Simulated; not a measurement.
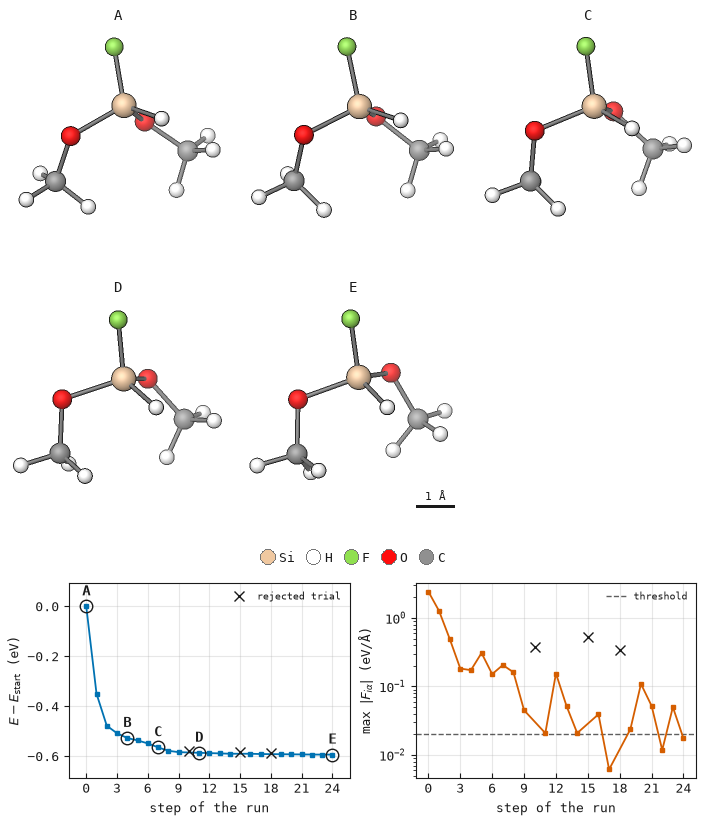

Frames of a relaxation of C2H7FO2Si, marked on the history of the run. Style: ball-and-stick. Shown at a tilt.

The run prepares the start of a later molecular dynamics calculation, from a guessed geometry.

These are results of RKS PBE/STO-3G, not measurements.

Input
```yaml
crystal:
  periodic: [false, false, false]
  atoms:
    - { symbol: Si, position_ang: [0.0, 0.0, 0.0] }
    - { symbol: H, position_ang: [0.0, 0.0, 1.46] }
    - { symbol: F, position_ang: [1.4994, 0.0, -0.5295] }
    - { symbol: O, position_ang: [-0.7913, 1.3709, -0.5594] }
    - { symbol: C, position_ang: [-2.1512, 1.4177, -0.9653] }
    - { symbol: H, position_ang: [-2.7687, 0.8215, -0.2614] }
    - { symbol: H, position_ang: [-2.5023, 2.4707, -0.9639] }
    - { symbol: H, position_ang: [-2.2473, 0.9975, -1.9882] }
    - { symbol: O, position_ang: [-0.7913, -1.3709, -0.5594] }
    - { symbol: C, position_ang: [-1.5365, -2.2685, 0.2501] }
    - { symbol: H, position_ang: [-1.2251, -2.1576, 1.3097] }
    - { symbol: H, position_ang: [-2.6187, -2.04, 0.1571] }
    - { symbol: H, position_ang: [-1.349, -3.3106, -0.083] }
basis:
  gaussian: { orbitals: STO-3G }
hamiltonian:
  xc: pbe
relax:
  f_tol: 0.02
  max_steps: 40
output:
  orbitals: {}
```

Run as
```bash
dft run input.yaml --threads 1 --pin off --max-ram 2048MiB --backend cpu --events-out ev --progress --plain --runs-dir out
```

**What happens along the run?**

The largest move after the best rigid fit is that of H8, 1.21 Å. By element the largest moves are H 1.21 Å, O 0.64 Å, F 0.32 Å, C 0.20 Å, Si 0.08 Å. Near-neighbour distances that change, for instance: Si1–O4 1.679 → 1.736 Å, Si1–F3 1.590 → 1.640 Å, O4–C5 1.420 → 1.468 Å, Si1–H2 1.460 → 1.477 Å. Among the angles between lasting bonds that change: Si1–O9–C10 125.0° → 110.9°, F3–Si1–O4 109.5° → 102.9°, H2–Si1–F3 109.5° → 114.3°. Among other motions, groups turn about Si1–O4 by about 60°, O9–C10 by about 25°, Si1–O9 by about 25°. Over 21 accepted moves (24 points after the start) the energy falls by 0.593 eV. The largest force component goes from 2.4 to 0.017 eV/Å. The line search rejected the trial steps at points 10, 15, 18 of the run, counted from 0. The forces were under the threshold at step 17 (counted from 0), but the run went on from there. The run took 2.2 min on 1 thread of Arm Neoverse N1, on a shared host, peak memory 0.15 GiB. From step 0 to 4: H8 moves most (0.35 Å), energy −0.527 eV. From step 4 to 7: H8 moves most (0.36 Å), energy −0.037 eV. From step 7 to 11: H6 moves most (0.34 Å), energy −0.022 eV. From step 11 to 24: H12 moves most (0.49 Å), energy −0.007 eV.

Limits of the set-up: STO-3G is a minimal basis, so the numbers are rough.
